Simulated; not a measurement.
**Tb³⁺ in [Xe] 4f7 6p1: an all-electron calculation**

Aim: the levels, the sizes of the orbitals and the parts of the energy of the terbium ion Tb3+.

Program: a radial shooting solver on a logarithmic mesh, Libxc functionals. Level of theory: scalar-relativistic Kohn-Sham, PBEsol, spin-polarised, spherical densities, finite nucleus; open shells are filled with parallel spins first. These are calculated values, not measurements, unless marked.

### Step 1. The system

| Item | Value |
| --- | --- |
| element | terbium (Z = 65) |
| charge | +3 |
| electrons | 62 |
| configuration | [Xe] 4f7 6p1 |
| nuclear rms radius | 5.06 fm |

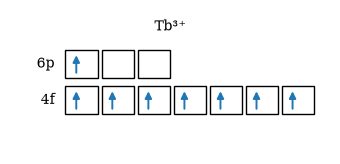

Outer shells as boxes.

In the logs a row gives level, spin channel, occupation and eigenvalue; Etot, Ekin, Encl (electron-nucleus), Eh (Hartree) and Exc are energies, all in hartree; err is the last residual, it the number of iterations.

### Step 2. Self-consistent calculation

The run's settings:

```text
Z 65
configuration [Xe] 4f7 6p1 6s0 5d0 5f0 7p0
relativity scalar-relativistic
functional pbe_sol,pbe_sol
spin polarised
nucleus finite rms 5.06 fm
c 137.035999084
```

The run is started by

```console
python run_ks.py task.json out
```

All runs below come from this command, one after another.

What it wrote:

```text
1s      1   1.0000       -1906.32432610
2s      1   1.0000        -317.40328612
2p      1   3.0000        -282.28454642
3s      1   1.0000         -71.77208586
3p      1   3.0000         -60.93951812
3d      1   5.0000         -46.79332416
4s      1   1.0000         -15.63226944
4p      1   3.0000         -12.05220479
4d      1   5.0000          -7.13387697
4f      1   7.0000          -1.76482504
5s      1   1.0000          -3.16144787
5p      1   3.0000          -2.23912743
6p      1   1.0000          -0.75622985
6s      1   0.0000          -0.97131044
5d      1   0.0000          -1.11389163
5f      1   0.0000          -0.42821444
7p      1   0.0000          -0.37186333
1s      2   1.0000       -1906.32382389
2s      2   1.0000        -317.39987804
2p      2   3.0000        -282.28189010
3s      2   1.0000         -71.66096240
3p      2   3.0000         -60.82891926
3d      2   5.0000         -46.70805909
4s      2   1.0000         -15.38899709
4p      2   3.0000         -11.81180312
4d      2   5.0000          -6.89733976
4f      2   0.0000          -1.54835003
5s      2   1.0000          -3.04429418
5p      2   3.0000          -2.15053007
6p      2   0.0000          -0.69669177
6s      2   0.0000          -0.91802218
5d      2   0.0000          -1.06159591
5f      2   0.0000          -0.37109115
7p      2   0.0000          -0.32768039
Etot -11702.120603652109
Ekin 12592.498434380519
Encl -28502.708517586514
Eh 4458.761434078451
Exc -250.6719545245658
err 3.260866144775424e-09
it 15
```

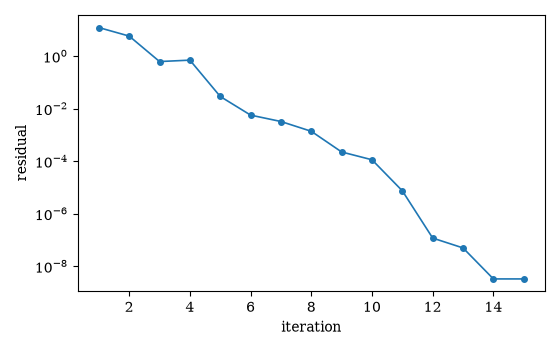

Residual of the self-consistent cycle.

### Step 3. Radial structure

Radial moments (bohr):

```csv
level,occupation,energy (eV),<r>,outermost maximum (interpolated),90 % within,nodes
1s up,1,-51874,0.02151,0.0136,0.0389,0
1s down,1,-51874,0.02151,0.0136,0.0389,0
2s up,1,-8637.0,0.09154,0.0775,0.142,1
2s down,1,-8636.9,0.09153,0.0775,0.142,1
2p up,3,-7681.4,0.08091,0.0628,0.132,0
2p down,3,-7681.3,0.08090,0.0628,0.132,0
3s up,1,-1953.0,0.2396,0.220,0.351,2
3s down,1,-1950.0,0.2394,0.220,0.351,2
3p up,3,-1658.2,0.2383,0.216,0.357,1
3p down,3,-1655.2,0.2381,0.216,0.356,1
3d up,5,-1273.3,0.2168,0.177,0.338,0
3d down,5,-1271.0,0.2164,0.176,0.337,0
4s up,1,-425.38,0.5402,0.504,0.776,3
4s down,1,-418.76,0.5404,0.504,0.776,3
4p up,3,-327.96,0.5715,0.526,0.831,2
4p down,3,-321.42,0.5718,0.526,0.831,2
4d up,5,-194.12,0.6181,0.545,0.927,1
4d down,5,-187.69,0.6195,0.545,0.930,1
5s up,1,-86.027,1.264,1.15,1.81,4
5s down,1,-82.839,1.283,1.16,1.84,4
5p up,3,-60.930,1.444,1.29,2.09,3
5p down,3,-58.519,1.469,1.31,2.13,3
4f up,7,-48.023,0.7747,0.543,1.29,0
4f down,0,-42.133,0.8009,0.545,1.35,0
5d up,0,-30.311,1.976,1.66,2.97,2
5d down,0,-28.887,2.001,1.69,2.99,2
6s up,0,-26.431,2.953,2.75,4.16,5
6s down,0,-24.981,2.935,2.75,4.13,5
6p up,1,-20.578,3.445,3.24,4.85,4
5f up,0,-11.652,4.087,3.62,6.01,1
```

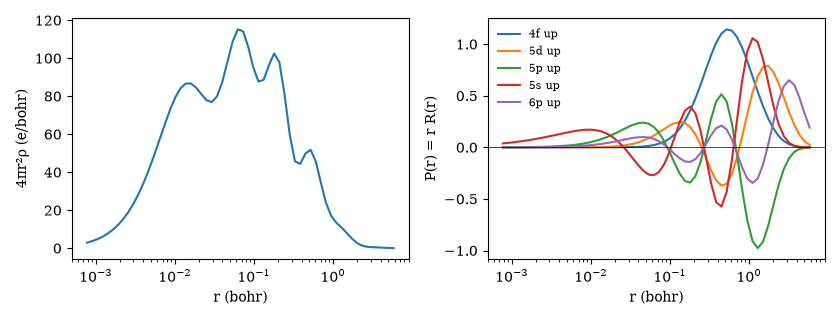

Left: shells in the radial density. Right: radial functions of the outer levels.

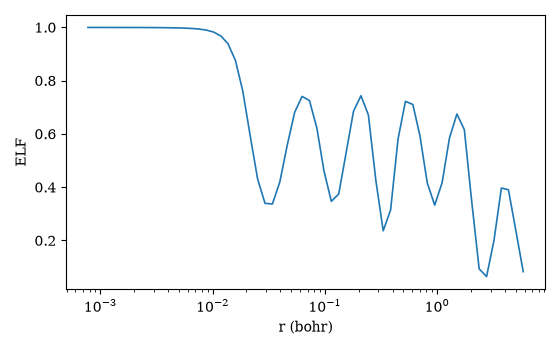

Electron localisation function against radius.

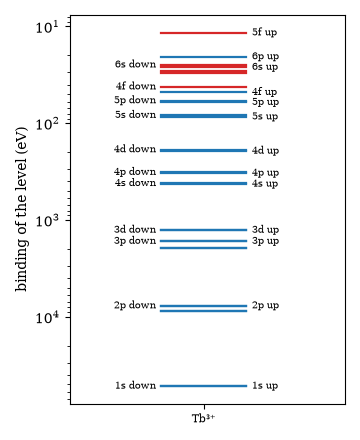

Level scheme on a logarithmic scale; filled levels blue, empty ones red.

Slater integrals of the outer shells (eV):

```csv
integral,shells,value
F0,"6p, 6p",7.096
F2,"6p, 6p",3.943
F0,"6p, 4f",9.304
F2,"6p, 4f",1.366
G2,"6p, 4f",0.363
G4,"6p, 4f",0.334
F0,"6p, 5p",8.798
F2,"6p, 5p",2.438
G0,"6p, 5p",0.476
G2,"6p, 5p",0.657
```

X-ray form factor f at sin θ/λ (1/Å): 0.05: 61.20, 0.15: 56.33, 0.25: 50.03, 0.4: 41.01, 0.6: 32.15, 1: 21.40, 1.5: 15.42.

### Step 4. What came out

| quantity | value |
| --- | --- |
| total energy | -11702.1206 hartree |
| exchange-correlation share of it | 2.14 % |
| −T/E | 1.0761 |
| highest occupied level | 6p up, -20.578 eV |
| most extended occupied level | 6p up, <r> = 3.45 bohr |
| radius at density 0.001 e/bohr³ | 4.33 bohr |
| maxima of the radial density | 4 |

The radial density shows 4 maxima for 6 occupied principal shells; where shells overlap, one shows as a shoulder or not at all. −T/E is 1.076: with relativity the kinetic term as defined here no longer equals −E. This is not the tabulated ground configuration, so its levels and sizes aren't those of the ground state, and no measured value stands beside it.

The run behind this took 0.36 s of wall time on one thread (processor not recorded).
